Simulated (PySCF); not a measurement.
Run report: Hg²⁺, atomic calculation

- system: Hg²⁺, configuration 1s2 2s2 2p6 3s2 3p6 3d10 4s2 4p6 4d10 4f14 5s2 5p6 5d10, multiplicity 1.
- method: unrestricted LDA, def2-SVP with ECP60, scalar-relativistic core potential (PySCF)

## What the run reported

```tsv
quantity	value
outcome	converged
total energy (valence electrons, under a core potential)	−152.176651 hartree
SCF iterations	5
hardware	1 thread of Intel Xeon, 54 GiB of memory available, shared host
```

## What is odd here

The input is odd on purpose: angular grid far too coarse. The program ran to the end. The state is spherical (⟨L²⟩ = 0), so a coarse angular grid should matter little or not at all here.

## The input
```python
from pyscf import gto, scf, dft, mp, cc
import basis_set_exchange as bse
txt = bse.get_basis("def2-SVP", elements=["Hg"], fmt="nwchem", header=False)
cut = txt.index("\nECP")
mol = gto.M(atom="Hg 0 0 0", charge=2, spin=0, symmetry="D2h",
            basis=gto.basis.parse(txt[:cut]),
            ecp={"Hg": gto.basis.parse_ecp(txt[cut:])})
mf = dft.UKS(mol, xc="LDA,VWN")
mf.irrep_nelec = {'Ag': (3, 3), 'B1g': (1, 1), 'B2g': (1, 1), 'B3g': (1, 1), 'B1u': (1, 1), 'B2u': (1, 1), 'B3u': (1, 1)}
mf.kernel()
```

The script is an equivalent of what the driver set up; the driver started from orbitals of its own, so the log can be shorter than this script's would be, and it computed the properties (radii, ⟨L²⟩, response) afterwards. It also set what the script leaves out: ang = 26. It held the occupations shell by shell, which the script's counts by irreducible representation don't always enforce.

Launched within a batch (the task file carries these settings):
```bash
OMP_NUM_THREADS=1 python <driver script> TASK.json OUT
```

## Output (extracts)
```
damping factor = 0
level_shift factor = 0
DIIS = <class 'pyscf.scf.diis.CDIIS'>
diis_start_cycle = 1
diis_space = 10
diis_damp = 0
SCF conv_tol = 1e-09
SCF conv_tol_grad = None
number electrons alpha = 9  beta = 9
XC functionals = LDA,VWN
    P. A. M. Dirac.,  Math. Proc. Cambridge Philos. Soc. 26, 376 (1930)
    F. Bloch.,  Z. Phys. 57, 545 (1929)
    S. H. Vosko, L. Wilk, and M. Nusair.,  Can. J. Phys. 58, 1200 (1980)
cycle= 1 E= -152.17487564382  delta_E= -0.00969  |g|= 0.0635  |ddm|= 0.356
cycle= 2 E= -152.17553649061  delta_E= -0.000661  |g|= 0.0523  |ddm|= 0.105
cycle= 3 E= -152.176650427112  delta_E= -0.00111  |g|= 0.000961  |ddm|= 0.0473
cycle= 4 E= -152.17665086617  delta_E= -4.39e-07  |g|= 5.39e-06  |ddm|= 0.000908
cycle= 5 E= -152.176650866179  delta_E= -9.12e-12  |g|= 1.2e-07  |ddm|= 5.22e-06
converged SCF energy = -152.176650866179  <S^2> = 0  2S+1 = 1
```

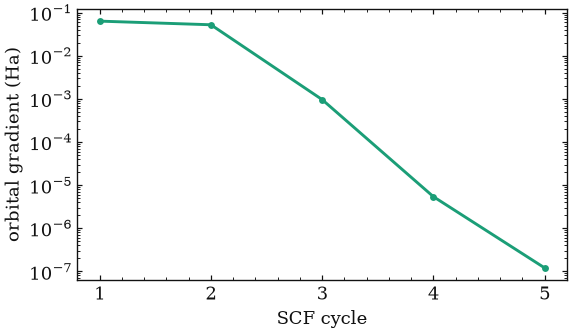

**Figure 1.** Convergence: orbital gradient against the SCF cycle. The residual falls at every step. It goes from 0.064 to 1.2×10⁻⁷ in 5 steps.

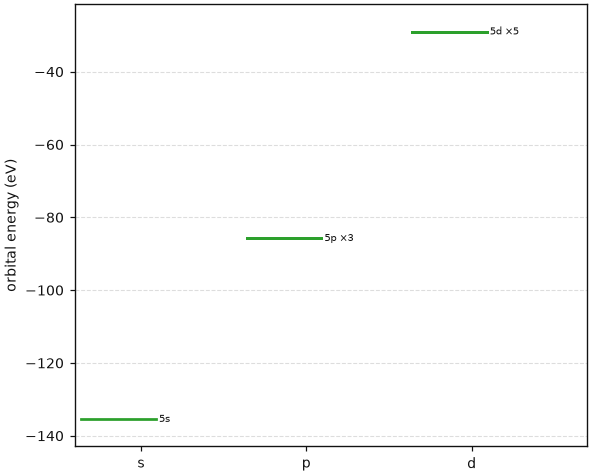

**Figure 2.** Orbital energies of the mean field, from the top down to −135.5 eV, by angular momentum; ×n counts the orbitals under one label. The highest filled orbital is 5d at −29.0 eV, the lowest empty one s at −23.8 eV.

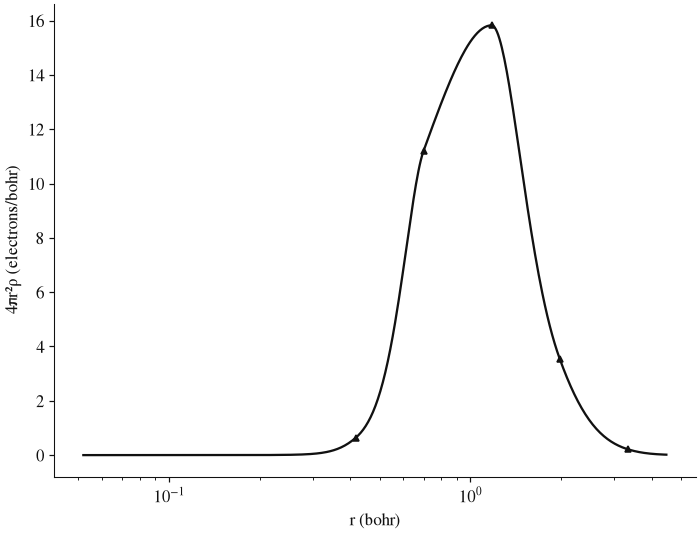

**Figure 3.** Spherically averaged radial density 4πr²ρ of the mean field (valence electrons alone, under a core potential); markers are the stored points, which are sparse, and the line is a monotone interpolation between them. The largest stored value is 15.8 electrons/bohr at r = 1.2 bohr. Root-mean-square radii of the shells: 5s 0.967, 5p 1.12, 5d 1.58 bohr.

Run time: the PySCF run behind this took 0.02 s (wall time) on one thread of Intel Xeon 6975P-C. The machine was shared, so the time is rough. Work shared with other runs, such as the integrals, isn't counted.
